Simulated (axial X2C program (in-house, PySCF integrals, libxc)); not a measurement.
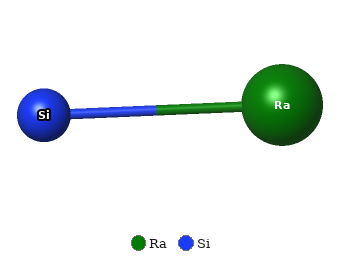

*The molecule at the reference distance of 3.009 Å.*

## Relativistic diatomic calculation, with input and output: RaSi⁺

System: RaSi⁺, single determinant with M_S = 1/2 and |Λ| = 0 (not the lowest found).
Method: PBE0, spin-free X2C-1e, Ra dyall-cv3z, Si dyall-v3z (cores contracted) (axial X2C program (in-house, PySCF integrals, libxc)).

**Input**
```
{"zs": [88, 14], "q": 1, "bas": ["dyall-cv3z", "dyall-v3z"], "levels": ["PBE0", "HF", "LDA"], "cc": true, "r0": 3.17, "thr": -2.0, "nmax": 90, "npts": 10, "nst": 2, "ntry": 6}
```

The line is the task of a batch: nuclear charges, charge, bases, the levels to run, a first guess of the distance and further settings. This report covers PBE0 without spin-orbit coupling. The log is that of the reference distance 3.009 Å, started from orbitals converged before.

The run was one of a batch that the task file lists, launched with:
```bash
python <driver script> task.json out
```

**Log**
```
spin-free X2C-1e  PBE0
basis functions 225  fitting functions 1237  grid points 5086
iter        total energy     max residual
   1     -25271.287907233     1.23e-05
   2     -25271.287907239     1.27e-05
   3     -25271.287907247     2.52e-06
   4     -25271.287907248     1.09e-06
converged
one-electron -34808.17510113  Coulomb 9788.51514369  exact exchange -115.30371368  xc functional -352.98968108  nuclear repulsion 216.66544495
```

**The points of the curve**

```
R (Å)    E (hartree)  dipole (D; origin at the first atom, positive when the second is positive)  highest filled (eV)  lowest empty (eV)
2.618  −25271.266916                                                                       −2.37                −9.03              −6.63
2.738  −25271.279138                                                                       −2.75                −9.05              −6.70
2.829  −25271.284405                                                                       −3.01                −9.05              −6.75
2.919  −25271.287131                                                                       −3.25                −9.03              −6.79
3.009  −25271.287907                                                                       −3.46                −8.91              −6.83
3.114  −25271.286974                                                                       −3.67                −8.75              −6.86
3.220  −25271.284639                                                                       −3.83                −8.61              −6.90
3.355  −25271.280350                                                                       −3.94                −8.46              −6.93
3.521  −25271.274183                                                                       −3.90                −8.34              −6.97
```

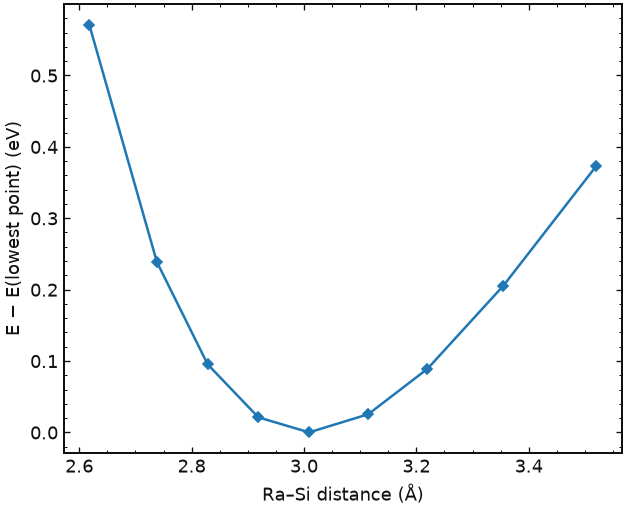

*Energy at 9 bond lengths, for one set of occupations held fixed; the line joins the points.*

A polynomial of degree 6 through 9 points gives rₑ = 3.007 Å, ωₑ = 232.4 cm⁻¹, ωₑxₑ = 0.88 cm⁻¹ and Bₑ = 0.07490 cm⁻¹. The minimum lies 1.17 eV below Ra⁺ + Si, each computed as one determinant at the same level.

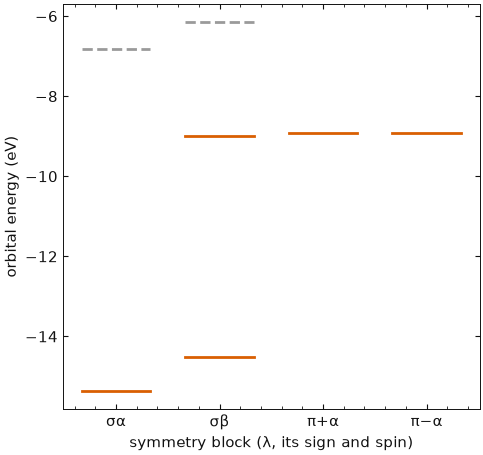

*Orbital energies near the frontier at 3.01 Å, filled (solid) and empty (dashed); a label such as π−α means λ = −1 and α spin.*

The highest filled orbital (π+α; 73 % Si p, 19 % Ra d) lies at −8.91 eV, the lowest empty one (σα; 50 % Ra s, 42 % Si p) at −6.83 eV.

**Results in brief**

| quantity | value |
| --- | --- |
| outcome | converged |
| bond length rₑ | 3.007 Å |
| ωₑ | 232.4 cm⁻¹ |
| energy at the minimum | −25271.28791 hartree |
| depth below the fragments | 1.17 eV |
| largest ⟨S²⟩ along the curve | 1.77 |
| hardware | 1 thread of Arm Neoverse V1, 24 GiB of memory available, shared host |
| wall time | 7.4 s |

**Notes**

⟨S²⟩ reaches 1.77 where a pure state of this multiplicity has 0.75, so the determinant is spin-contaminated. To bear in mind: 9 of the 10 points asked for were kept.
